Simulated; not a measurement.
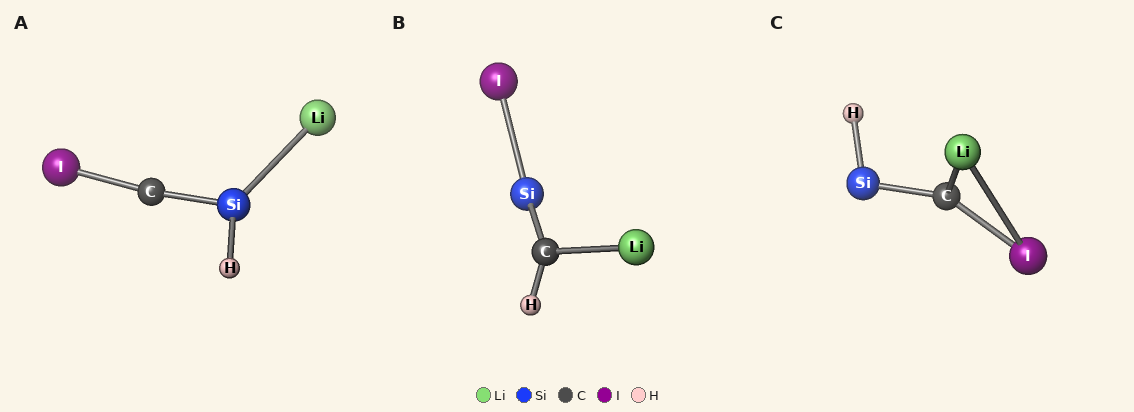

3 stationary structures of one formula. State: charge +1, singlet. Geometries: PBE-D4/def2-SVP. Electronic energies: PBE-D4/def2-SVP, without zero-point energy. No frequency run is at hand to confirm each as a minimum.

Question: Which is lowest in energy, and by how much?

Answer: B is lowest (C1); C lies 0.999 eV above it (C1), A lies 1.383 eV above it (Cs).

Time and hardware: 3 timed runs behind this (inputs of 5 atoms) took 16 to 76 s of wall time each, on 2 threads of Arm Neoverse V1. The hosts were shared, so the times are rough. The program was a development build.
